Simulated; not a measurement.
Run report: PtSe, single-point calculation

The run: single-point calculation of PtSe (Fm-3m, 2 atoms in the cell). Method and program: DFT PBE, scalar-relativistic, plane waves, PAW, spin-polarised.

The structure was made by swapping elements on the sites of another compound; it need not be a known phase. It belongs to a series of runs on one base structure; here: rock salt type (Fm-3m, No. 225). Figures and captions count atoms from 1; the log counts them from 0 in places.

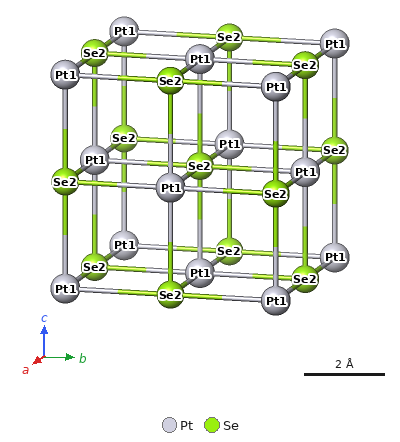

**Figure 1.** The structure as given in the input (ball-and-stick view of the cell 4 times as large as that of the calculation, set on its symmetry axes, seen slightly off an axis; atoms are numbered from 1 in the order of the input). Near neighbours in the crystal (not all of them lie inside the picture): Pt has 6 Se at 2.76 Å; Se has 6 Pt at 2.76 Å.

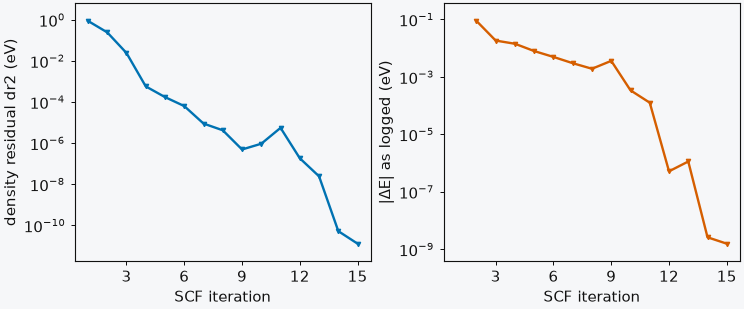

**Figure 2.** Convergence of the self-consistent field: density residual dr2 and size of the energy change against the SCF iteration. The residual comes down, with one marked jump up, by a factor of about 6, at step 11.

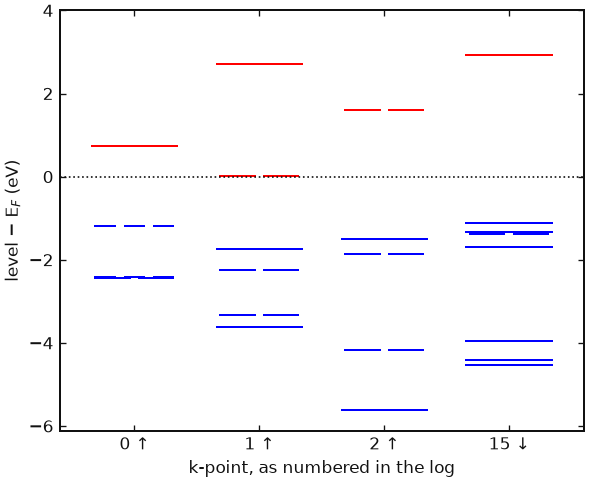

**Figure 3.** Kohn–Sham levels near the Fermi level (dotted) at the few k-points that the log prints; levels within 0.02 eV of each other stand side by side. The system is metallic on the full mesh.

These pictures come from the run below.

The input
```yaml
crystal:
  lattice:
    - [0.0, 2.758408466, 2.758408466]
    - [2.758408466, 0.0, 2.758408466]
    - [2.758408466, 2.758408466, 0.0]
  atoms:
    - { symbol: Pt, position: [0.0, 0.0, 0.0], spin: 1.0 }
    - { symbol: Se, position: [0.5, 0.5, 0.5] }
basis:
  ecutwfc: 420
kpoints:
  mp_grid: { grid: [6, 6, 6] }
hamiltonian:
  xc: pbe
scf:
  occupations: { method: gaussian, width: 0.1 }
  lower_state_search: "off"
output:
  forces: true
  stress: true
  eigenvalues: true
  populations: true
magnetization:
  spin_polarized: true
```

Launch command:
```bash
dft run input.yaml --threads 1 --pin off --max-ram 2560MiB --backend cpu --events-out ev --progress --plain --runs-dir out
```

The program's output
```
Engine: dft, aarch64-unknown-linux-gnu
Pseudopotentials: kind: paw
Pseudopotential: Pt, paw, valence charge 18, recommended cutoff 420 eV (normal), Pt.paw
Pseudopotential: Se, paw, valence charge 16, recommended cutoff 420 eV (normal), Se.paw
Functional definition: PBE
  parameter kappa = 0.804
  parameter beta = 0.06672455060314922
  exchange = pbe_x(kappa = kappa, mu = beta*pi^2/3)
  correlation = pbe_c(beta = beta)
Crystal: 2 atoms, lattice volume = 41.976 Å³
Basis set: ecut = 420 eV, 869 PW (Γ), exchange–correlation on 54×54×54 points (8 copies of the dense FFT grid, shifted against one another)
Bands: 22, of which v1, the nominal top of the filled ones, is band 17 counted from 1 (16 counted from 0)
Symmetry: 48 space group operations
Space group: Fm-3m (ITA 225), of the structure as read, at distance tolerance 3.5e-5 Å
Magnetic group: BNS 225.116 (UNI 1618), of the structure as read, at distance tolerance 3.5e-5 Å
k-points: 16 of 216
Non-local potential: Pt, projectors of the file, l = 0: 3, l = 1: 2, l = 2: 2, l = 3: 1
Non-local potential: Se, projectors of the file, l = 0: 2, l = 1: 2, l = 2: 3, l = 3: 1
PAW form: soft (Blöchl's): semilocal exchange-correlation on the pseudo side does not see the compensation charge
PAW one-centre angular grid: Pt, 590 points (default); XC on 64 Gauss nodes
PAW one-centre angular grid: Se, 590 points (default); XC on 64 Gauss nodes
Initial density: superposition of atomic densities (chi_scale 0.1, normalization cell)
Starting moments: Σ|m| = 1 μB on 1 of 2 sites
Initial wavefunctions: pseudopotential atomic-orbital guess
Functional: x = pbe(κ = 0.804, μ = 0.2195149727645171), c = pbe(β = 0.06672455060314922)
iter 1 solved again at ethr=2.53e-3 eV; its pass at ethr=3.10e-3 eV (dr2=8.61e-1 eV) is discarded
SCF iter   1: F=—  HF=-17991.961304 eV  |F-HF|=—  |Δ(HF+E_count)|=         —  Δρ=4.63e-2 (↑4.63e-2 ↓2.54e-2)  dr2=8.63e-1  dr2_m=2.95e-1  M=0.395 μB ∫|m|=0.399 μB  β_m=0.30  ethr=2.53e-3  ⟨swp⟩=1.0  Hψ=3823  notcnv=0
preconditioner: auto → Kerker (q_TF=auto, 2.634 Å⁻¹)  [metal: Δε(μ)=0.014 eV  Ē_g=9.663 eV  σ=0.100 eV  W_gap=0.08  n_scr=14 (ndim 8)  ℏωp=22.9 eV  f_vac=0.002  D(μ)=2.60/eV (n_scr^D=26)]
spin=Collinear: Kerker preconditioning applied to the charge; magnetization (m = ρ↑ − ρ↓) channel mixes plain (no charge-response kernel on spin).
SCF iter   2: F=—  HF=-17991.873192 eV  |F-HF|=—  |Δ(HF+E_count)|=   8.81e-2  Δρ=3.15e-2 (↑3.15e-2 ↓2.05e-2)  dr2=2.39e-1  dr2_m=1.83e-1  M=0.329 μB ∫|m|=0.333 μB  β_m=0.30  ethr=2.53e-3  ⟨swp⟩=2.0  Hψ=780  notcnv=0
SCF iter   3: F=—  HF=-17991.855005 eV  |F-HF|=—  |Δ(HF+E_count)|=   1.82e-2  Δρ=1.86e-2 (↑1.69e-2 ↓1.86e-2)  dr2=2.37e-2  dr2_m=1.09e-1  M=0.284 μB ∫|m|=0.288 μB  β_m=0.30  ethr=7.04e-4  ⟨swp⟩=2.0  Hψ=1130  notcnv=0  defer=18
SCF iter   4: F=—  HF=-17991.869115 eV  |F-HF|=—  |Δ(HF+E_count)|=   1.41e-2  Δρ=1.30e-2 (↑1.24e-2 ↓1.30e-2)  dr2=5.64e-4  dr2_m=6.18e-2  M=0.252 μB ∫|m|=0.255 μB  β_m=0.30  ethr=6.97e-5  ⟨swp⟩=2.0  Hψ=1097  notcnv=0  defer=19
SCF iter   5: F=—  HF=-17991.876962 eV  |F-HF|=—  |Δ(HF+E_count)|=   7.85e-3  Δρ=9.72e-3 (↑9.65e-3 ↓9.72e-3)  dr2=1.70e-4  dr2_m=3.60e-2  M=0.223 μB ∫|m|=0.226 μB  β_m=0.30  ethr=1.66e-6  ⟨swp⟩=2.4  Hψ=1206  notcnv=0  defer=19
SCF iter   6: F=—  HF=-17991.881864 eV  |F-HF|=—  |Δ(HF+E_count)|=   4.90e-3  Δρ=7.59e-3 (↑7.59e-3 ↓7.30e-3)  dr2=6.21e-5  dr2_m=2.13e-2  M=0.197 μB ∫|m|=0.200 μB  β_m=0.30  ethr=5.00e-7  ⟨swp⟩=2.0  Hψ=1238  notcnv=0  defer=19
SCF iter   7: F=—  HF=-17991.884834 eV  |F-HF|=—  |Δ(HF+E_count)|=   2.97e-3  Δρ=5.82e-3 (↑5.75e-3 ↓5.82e-3)  dr2=8.77e-6  dr2_m=1.29e-2  M=0.175 μB ∫|m|=0.178 μB  β_m=0.30  ethr=1.83e-7  ⟨swp⟩=2.0  Hψ=1175  notcnv=0  defer=19
Mixer restart at iter 7: flushing history
spin-set hold released at iteration 7 (site moments contracting): the magnetisation degrees of freedom join the quasi-Newton model from the next iteration; the mixer history was flushed
SCF iter   8: F=—  HF=-17991.886735 eV  |F-HF|=—  |Δ(HF+E_count)|=   1.90e-3  Δρ=4.55e-3 (↑4.51e-3 ↓4.55e-3)  dr2=4.13e-6  dr2_m=7.89e-3  M=0.155 μB ∫|m|=0.158 μB  β_m=0.61  ethr=2.58e-8  ⟨swp⟩=2.0  Hψ=1240  notcnv=0  defer=19
SCF iter   9: F=—  HF=-17991.890311 eV  |F-HF|=—  |Δ(HF+E_count)|=   3.58e-3  Δρ=8.13e-4 (↑8.12e-4 ↓8.13e-4)  dr2=4.81e-7  dr2_m=2.54e-4  M=0.069 μB ∫|m|=0.071 μB  β_m=0.82  ethr=1.21e-8  ⟨swp⟩=3.0  Hψ=1475  notcnv=0  defer=19
SCF iter  10: F=—  HF=-17991.890648 eV  |F-HF|=—  |Δ(HF+E_count)|=   3.37e-4  Δρ=3.70e-4 (↑3.70e-4 ↓3.69e-4)  dr2=9.17e-7  dr2_m=5.25e-5  M=0.036 μB ∫|m|=0.037 μB  β_m=0.91  ethr=1.41e-9  ⟨swp⟩=3.0  Hψ=1791  notcnv=0  defer=19
SCF iter  11: F=—  HF=-17991.890773 eV  |F-HF|=—  |Δ(HF+E_count)|=   1.25e-4  Δρ=9.86e-5 (↑9.86e-5 ↓6.94e-5)  dr2=5.43e-6  dr2_m=2.06e-6  M=0.006 μB ∫|m|=0.006 μB  β_m=0.80  ethr=1.41e-9  ⟨swp⟩=3.0  Hψ=1714  notcnv=0  defer=19
SCF iter  12: F=—  HF=-17991.890772 eV  |F-HF|=—  |Δ(HF+E_count)|=   5.10e-7  Δρ=4.62e-5 (↑3.69e-5 ↓4.62e-5)  dr2=1.80e-7  dr2_m=6.49e-7  M=0.002 μB ∫|m|=0.002 μB  β_m=0.90  ethr=1.41e-9  ⟨swp⟩=3.0  Hψ=1394  notcnv=0  defer=19
iter 13 did not close the SCF: its close was put off for a magnetic moment that had not settled (scf_convergence_deferred on its scf_iter line)
SCF iter  13: F=-17991.890773 eV  HF=-17991.890773 eV  |F-HF|=2.35e-8  |Δ(HF+E_count)|=   1.12e-6  Δρ=7.43e-6 (↑7.43e-6 ↓5.44e-6)  dr2=2.38e-8  dr2_m=1.16e-8  M=0.000 μB ∫|m|=0.000 μB  β_m=0.80  ethr=2.94e-10  ⟨swp⟩=6.5  Hψ=3000  notcnv=0
iter 14 did not close the SCF: its close was put off for a magnetic moment that had not settled (scf_convergence_deferred on its scf_iter line)
SCF iter  14: F=-17991.890773 eV  HF=-17991.890773 eV  |F-HF|=1.00e-9  |Δ(HF+E_count)|=   2.57e-9  Δρ=1.40e-6 (↑1.40e-6 ↓1.33e-6)  dr2=5.12e-11  dr2_m=7.05e-10  M=-0.000 μB ∫|m|=0.000 μB  β_m=0.90  ethr=7.01e-11  ⟨swp⟩=2.0  Hψ=2175  notcnv=0
SCF iter  15: F=-17991.890773 eV  HF=-17991.890773 eV  |F-HF|=6.91e-11  |Δ(HF+E_count)|=   1.54e-9  Δρ=3.11e-7 (↑3.11e-7 ↓2.91e-7)  dr2=1.26e-11  dr2_m=3.24e-11  M=-0.000 μB ∫|m|=0.000 μB  ethr=1.00e-12  ⟨swp⟩=1.0  Hψ=2056  notcnv=0
WARN: the starting moments were not kept: the SCF closed with an absolute magnetisation of 1.6e-5 μB, where they sum to 1 μB in size (1 site). That is at most 0.1 of that sum. Measured as dr2_m measures the in/out step, that magnetisation stands 3.3e-11 eV from none, at or under the dr2_threshold of 1.0e-7 eV: it is no larger than a step whose dr2_m would equal this threshold. The system may hold no moment; this SCF shows only that its start led to no more than that. To try another start: raise the starting moments (crystal.atoms[].spin, magnetization.per_species, magnetization.initial_magnetization, or on a non-collinear deck that types none of these the spinor_matrix: blocks that start its atoms; where the total moment is fixed, keep their sum and leave initial_magnetization as it is; typed ones take the place of any that the run laid by itself, positive ones on a crystal's lanthanoids without a Hubbard term where scf.initial_density.shell_occupations: [] is typed) or, if the notice of its spin-set hold's release reads "site moments contracting" or "site moments show no strong build", lengthen the hold (scf.mixing.spin_hold: { on: { confirm: 4 } }). Each may lead to a state that holds a moment. A second SCF, from the converged charge density, with the starting moments and any scf.initial_density.shell_occupations laid on it anew, would have followed, and was not run: the deck does not ask for one (magnetization.retry_lost_moments is false, the default). To let it run, set magnetization.retry_lost_moments: true and run the deck again, where that key's refused combinations let it; where memory then withholds it, that run's warning says so.
SCF 1 converged in 15 iterations: F = -17991.890773 eV  dr2 = 1.26e-11
  greatest PAW one-centre occupation: 1.000 electrons in one spin orbital (limit 2), on the Pt atom at site 0 (counted from 0), in its partial waves of l = 0
SCF converged after 15 iterations
Magnetization: -0.0000 μB (17.0000 up, 17.0000 down)
Absolute magnetization: 0.0000 μB (∫|ρ↑−ρ↓|, with the PAW one-centre terms)
Spin contamination: 0.0000 ħ² per cell (⟨S²⟩ above its minimum at these occupations)
Per-site moments (μB) at R_I (Å): [(-7.280001448870627e-6, 1.137843492225), (-4.26264444281574e-6, 1.137843492225)]
Free energy (F): -17991.890773 eV
Harris-Foulkes:  -17991.890773 eV  (|F-HF|=6.91e-11)
Internal energy: -17991.874273 eV  (E = F + TS)
E sigma→0 (E₀):  -17991.882523 eV
Entropy (-TS):   -0.016501 eV (-8.250 meV/atom)
Fermi energy:    12.789041 eV
--- Per-component energies (eV) ---
  E_band       = -618.971232
  E_kinetic    = 751.794295
  E_local      = -4155.137034  (includes V_loc(G=0)·N_el)
  E_nonlocal   = -391.547115
  E_hartree    = 1823.501687
  E_xc         = -362.923135
  E_vxc        = -396.929927  (∫ρ·V_xc dr)
  E_paw        = -11367.925702  (= ΣΔE_a)
  E_vpaw       = -74.154415  (= ΣTr[D̂ρ^β])
  E_aug_tail   = -0.000348  (compensation charges beyond the density's cutoff)
  E_ewald      = -4289.636922
  E_smearing   = -0.016501  (= −TS)
  E_closure    = -0.000000  (closes the sum)
  Σ components = -17991.890773   (vs F -17991.890773, Δ=0.00e0)
--- Forces (eV/Å), atoms counted from 1 ---
  atom   1  Pt    -0.00000000    -0.00000000     0.00000000
  atom   2  Se     0.00000000     0.00000000    -0.00000000
  max |Σ_I F_I| component: 2.88e-30 eV/Å
--- Stress (GPa, compression-positive) ---
      -11.753021       0.000000       0.000000
       -0.000000     -11.753021       0.000000
       -0.000000       0.000000     -11.753021
  P = ⅓ Tr σ = -11.7530 GPa (-117.530 kbar)
--- Band table (eV; the first three rows and the last of 32) ---
  k-point 0 ↑: bands = ["-84.7097", "-38.9564", "-38.9564", "-38.9564", "-35.6142", "-35.6142", "-35.6142", "-35.6142", "-35.6142", "-1.3959", "10.3531", "10.3531", "10.3807", "10.3807", "10.3807", "11.6124", "11.6124", "11.6124", "13.5341", "23.0001", "23.8776", "23.8776"]
  k-point 1 ↑: bands = ["-84.7097", "-38.9581", "-38.9568", "-38.9568", "-35.6141", "-35.6141", "-35.6141", "-35.6139", "-35.6139", "-1.1564", "9.1768", "9.4626", "9.4626", "10.5504", "10.5504", "11.0438", "12.8050", "12.8050", "15.4890", "21.0634", "22.5284", "22.5284"]
  k-point 2 ↑: bands = ["-84.7097", "-38.9614", "-38.9577", "-38.9577", "-35.6140", "-35.6140", "-35.6140", "-35.6133", "-35.6133", "-0.5926", "7.1799", "8.6110", "8.6110", "10.9327", "10.9327", "11.2782", "14.3961", "14.3961", "16.8261", "19.7521", "20.2592", "20.2592"]
  k-point 15 ↓: bands = ["-84.7096", "-38.9616", "-38.9599", "-38.9594", "-35.6142", "-35.6141", "-35.6138", "-35.6136", "-35.6135", "-0.2474", "8.2574", "8.3653", "8.8461", "11.0900", "11.3999", "11.4121", "11.4674", "11.6727", "15.7180", "20.9019", "21.7708", "22.0362"]
--- Löwdin populations: 2 sites ---
  site symbol       q [e]    m [muB]
     0     Pt     17.7627    -0.0000
     1     Se     16.1302    -0.0000
  spilling = 0.003149 (of n_electrons = 34.000000)
```

File populations.tsv
```
# site	symbol	l	j	q_up	q_dn
# orbitals = lowdin
# n_electrons = 34.000000
# spilling = 0.003149
0	Pt	0_5S	-	0.996315	0.996315
0	Pt	0_6S	-	0.400132	0.400135
0	Pt	1_5P	-	2.998687	2.998687
0	Pt	2_5D	-	4.486231	4.486237
1	Se	0_4S	-	0.953608	0.953608
1	Se	1_4P	-	2.111539	2.111546
1	Se	2_3D	-	4.999950	4.999950
```

Key numbers

```json
{"quantity": "outcome", "value": "converged"}
{"quantity": "space group (tolerance 0.01 Å)", "value": "Fm-3m (225)"}
{"quantity": "electrons treated", "value": "34"}
{"quantity": "free energy", "value": "−17991.8908 eV"}
{"quantity": "Fermi energy", "value": "12.789 eV"}
{"quantity": "gap on the k-point mesh", "value": "none (metallic)"}
{"quantity": "net moment of the cell", "value": "0.00 μB"}
{"quantity": "integrated absolute moment", "value": "0.00 μB"}
{"quantity": "pressure", "value": "−11.75 GPa"}
{"quantity": "largest force (length of the vector)", "value": "under 0.001 eV/Å"}
{"quantity": "hardware", "value": "1 thread of Arm Neoverse V1, 24 GiB of memory available, shared host"}
{"quantity": "wall time", "value": "3.5 s"}
{"quantity": "peak memory", "value": "0.3 GiB"}
```

Notes

The program warns: some starting moments were not kept. Spin–orbit coupling is left out, which matters for Pt. The cell is under a tension of 11.8 GPa at this level, so it is not at its equilibrium volume.
